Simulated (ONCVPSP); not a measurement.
# Re: pseudopotential generation

System: rhenium (Re, Z = 75), core [Kr] 4d10 4f14, reference valence 5s2 5p6 5d5.5 6s1.5, valence charge 15.
Method: ONCV potential, PW91, fully relativistic, made with ONCVPSP 4.0.1.

## Input file
```
# ATOM AND REFERENCE CONFIGURATION
# atsym  z   nc   nv     iexc    psfile
  Re 75.00   10    4  -109134      upf
#
#   n    l    f
    1    0    2.00
    2    0    2.00
    2    1    6.00
    3    0    2.00
    3    1    6.00
    3    2   10.00
    4    0    2.00
    4    1    6.00
    4    2   10.00
    4    3   14.00
    5    0    2.00
    5    1    6.00
    5    2    5.50
    6    0    1.50
#
# PSEUDOPOTENTIAL AND OPTIMIZATION
# lmax
    2
#
#   l,   rc,      ep,       ncon, nbas, qcut
    0    1.35    0.00    4    7   11.50
    1    1.70    0.00    5    8    9.60
    2    2.00    0.00    3    8    9.20
#
# LOCAL POTENTIAL
# lloc, lpopt,  rc(5),   dvloc0
    4    1    1.30    3.00
#
# VANDERBILT-KLEINMAN-BYLANDER PROJECTORs
# l, nproj, debl
    0    3    2.00
    1    2    1.30
    2    3    1.70
#
# MODEL CORE CHARGE
# icmod, fcfact, rcfact
    3    2.75    1.05
#
# LOG DERIVATIVE ANALYSIS
# epsh1, epsh2, depsh
   -5.00    5.00    0.04
#
# OUTPUT GRID
# rlmax, drl
    6.00    0.01
#
# TEST CONFIGURATIONS
# ncnf
    4
# nvcnf
#   n    l    f
    4
    5    0    2.00
    5    1    6.00
    5    2    5.00
    6    0    2.00
#
    4
    5    0    2.00
    5    1    6.00
    5    2    5.00
    6    0    1.00
#
    4
    5    0    2.00
    5    1    6.00
    5    2    5.00
    6    0    0.00
#
    5
    5    0    2.00
    5    1    6.00
    5    2    5.00
    6    0    0.00
    6    1    2.00
#
```

Launched with:
```bash
oncvpspr.x < Re.dat > Re.out
```

## Log (extracts)
```
ONCVPSP  (Optimized Norm-Conservinng Vanderbilt PSeudopotential)
relativistic version 4.0.1

#   n    l    f        energy (Ha)
    1    0    2.00    -2.6300792D+03
    2    0    2.00    -4.5564338D+02
    2    1    6.00    -3.8302227D+02    -4.3595087D+02
    3    0    2.00    -1.0544797D+02
    3    1    6.00    -8.5172765D+01    -9.6666810D+01
    3    2   10.00    -6.7945679D+01    -7.0440235D+01
    4    0    2.00    -2.1969825D+01
    4    1    6.00    -1.5625476D+01    -1.8307892D+01
    4    2   10.00    -9.1225917D+00    -9.6180896D+00
    4    3   14.00    -1.4701156D+00    -1.5624415D+00
    5    0    2.00    -3.0874064D+00
    5    1    6.00    -1.5797850D+00    -1.9822898D+00
    5    2    5.50    -1.6131548D-01    -1.9247493D-01
    6    0    1.50    -2.0854896D-01

Reference configufation results
  iterations    27
  all-electron total energy (Ha)   -1.67194379D+04

Begin loop to  construct optimized pseudo wave functions
and semi-local pseudopoentials for all angular momenta

   Wellstate for l =  0  n =  7 kap= -1
     eigenvalue =   1.7915
     asymptotic potential =   2.2915
     half-point radius =  3.0454

Calculating optimized projector #   1

 for l=   0

    Fraction of norm inside rc  0.832417
    Optimizing pswf for qcut=  11.51 a_B^-1,  ecut=  66.23 Ha
    Residual kinetic energy error=  1.61D-07 Ha
 ERROR pspot:  first pseudo wave function has node,          program will stop
 ERROR pspot: try changing psp parameters for this l
```

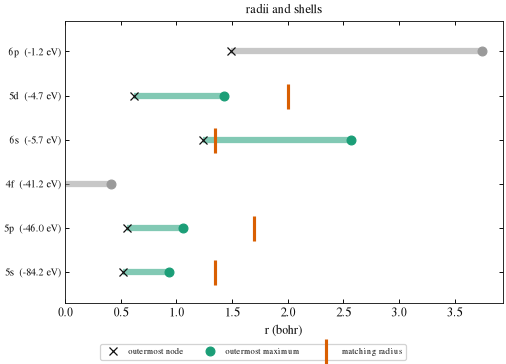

*Outer shells of the all-electron reference atom: each bar runs from the outermost node (or the nucleus) to the outermost maximum of u(r); the tick is the radius chosen for the pseudo-wave. Shells without a tick have no pseudo-wave of their own. Levels, nodes and maxima are from ld1.x, scalar-relativistic.*

- Radii against the shells: 5s: 1.35 bohr, outside the maximum; 5p: 1.70 bohr, outside the maximum; 6s: 1.35 bohr, between node and maximum; 5d: 2.00 bohr, outside the maximum.

## What the run reported

| quantity | value |
| --- | --- |
| outcome | ended with an error |
| hardware | 1 CPU thread, shared host |

## Diagnosis

The generator stopped with the message “ERROR pspot: first pseudo wave function has node, program will stop”. In words: the optimised pseudo-wave of the first projector has a node, so the radial equation cannot be inverted for a potential. It was at work on the s channel when it stopped.

Cost: the ONCVPSP run behind this lasted 0.23 s of wall time on one thread (processor not recorded).
